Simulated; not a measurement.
GeH4O···H2O

The calculation's input:

```
crystal:
  periodic: [false, false, false]
  atoms:
    - { symbol: Ge, position_ang: [-0.108355, 0.129452, -0.000248] }
    - { symbol: H, position_ang: [0.124328, 0.105396, 1.525138] }
    - { symbol: H, position_ang: [1.20714, 0.150692, -0.766606] }
    - { symbol: H, position_ang: [-1.003072, 1.316851, -0.388717] }
    - { symbol: O, position_ang: [-0.996502, -1.365214, -0.399149] }
    - { symbol: H, position_ang: [-1.862099, -1.267389, -0.762126] }
    - { symbol: O, position_ang: [1.224334, -2.191019, 1.299423] }
    - { symbol: H, position_ang: [0.511912, -2.651004, 0.879277] }
    - { symbol: H, position_ang: [0.807213, -1.591465, 1.934108] }
basis:
  gaussian: { orbitals: def2-SVPD }
hamiltonian:
  xc: hf
relax:
  f_tol: 0.03
  max_steps: 50
output:
  orbitals: {}
```

Launched as:

```sh
dft run input.yaml --threads 2 --pin off --max-ram 3072MiB --backend cpu --events-out ev --progress --plain --runs-dir out
```

The fields are those of the run's last geometry, not of the input's.

Method: RHF/def2-SVPD.

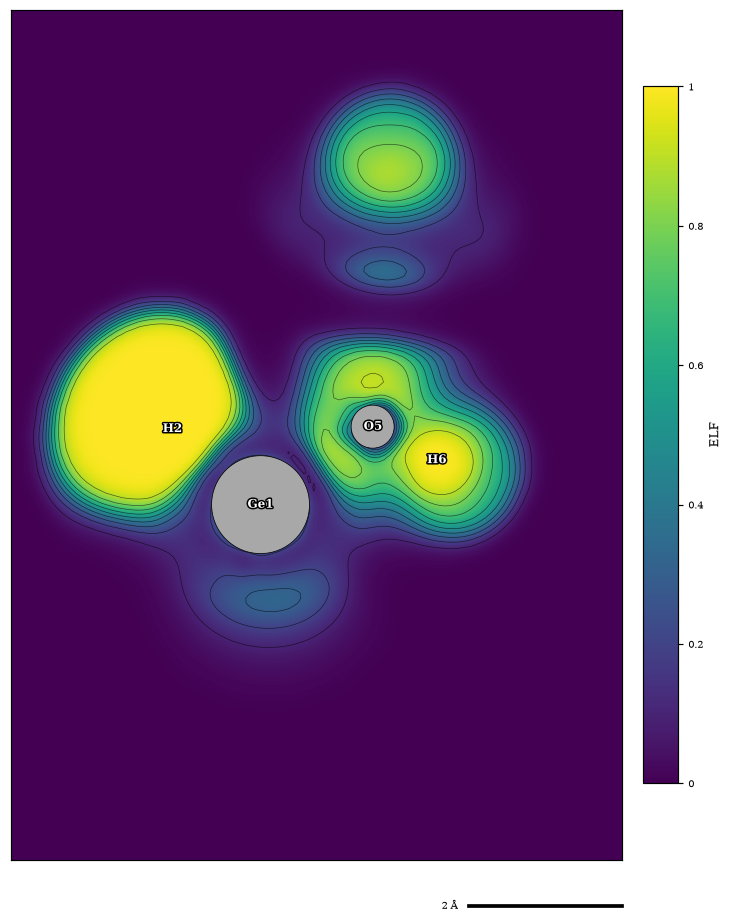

Figure 1. Electron localisation function on the plane of atoms Ge1, O5 and H6. Grey discs cover the atomic cores.

What do the fields say about this system?

Answer. The plane passes through Ge, H and O nuclei. Ge–O (1.79 Å): the ELF peaks at about 0.85 in the valence shell of O, 0.6 Å from its nucleus, and is about 0.35 at the midpoint. O–H (0.94 Å): the ELF climbs to about 1 towards the hydrogen, as it does in any bond to H; a covalent bond by its length. Ge–H (1.53 Å): the ELF climbs to about 1 towards the hydrogen.

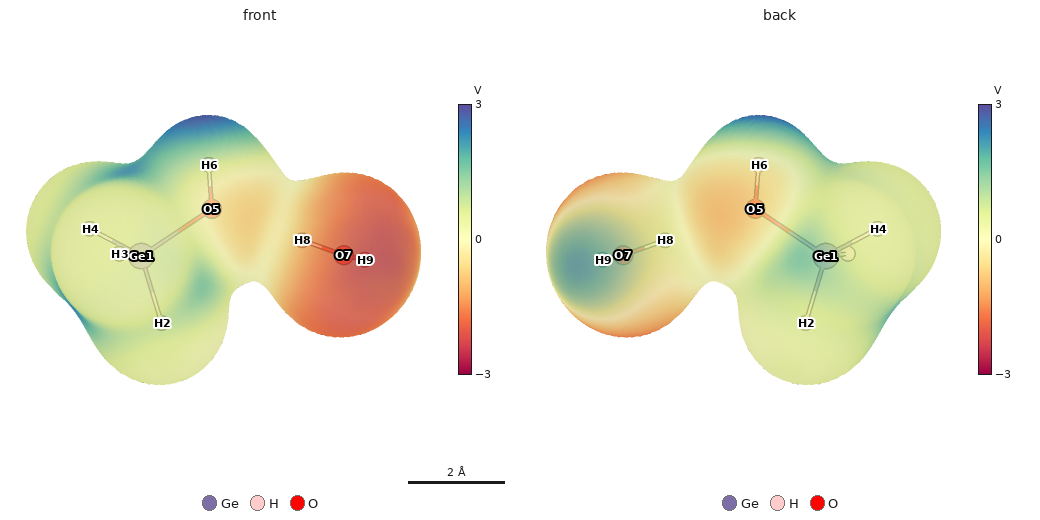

Figure 2. The electrostatic potential painted on the density surface at 0.002 e/bohr³, seen from the front and from behind; red is negative and blue positive.

Which sites attract a positive test charge, and which a negative one?

Answer. A positive charge is drawn to the negative regions and a negative charge to the positive ones. The most negative region (about −2.2 V) lies over O7, the most positive (about +2.8 V) over H6. O7 is a likely acceptor of a hydrogen bond.

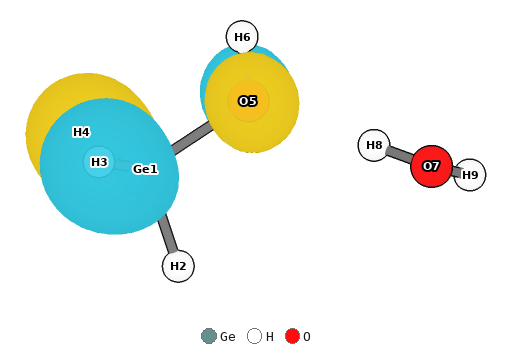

Figure 3. The HOMO at ±0.15 Å⁻³ᐟ² (yellow and cyan are the two phases), seen across its widest extent.

What is the character of this orbital?

Answer. Its weight (Hirshfeld) is mainly on Ge1 (about 30 %), O5 (about 25 %), H3 (about 20 %) and H4 (about 20 %). Its energy is −12.63 eV.

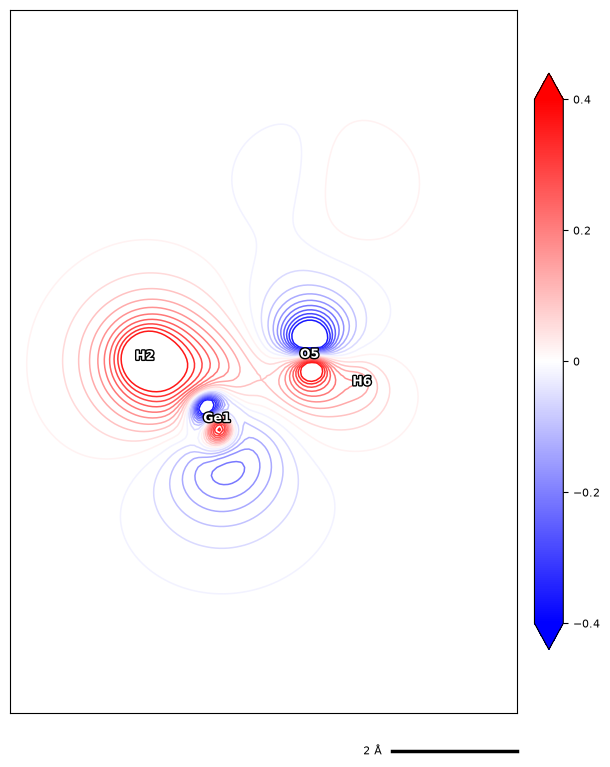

Figure 4. The HOMO−1 on the plane of atoms Ge1, O5 and H6 (values in Å⁻³ᐟ²; the overall sign is arbitrary).

Where does this orbital lie, and at what energy?

Answer. Its weight (Hirshfeld) is mainly on Ge1 (about 30 %), H2 (about 20 %), O7 (about 20 %), O5 (about 10 %), H4 (about 10 %) and H3 (about 5 %). Its energy is −13.10 eV.

The run behind this (9 atoms in its input) took 1.8 min on 2 threads of Intel Xeon Platinum 8259CL (Skylake/Cascade Lake), with a peak memory of 0.32 GiB. The host was shared, so the time is rough. The program was a development build.
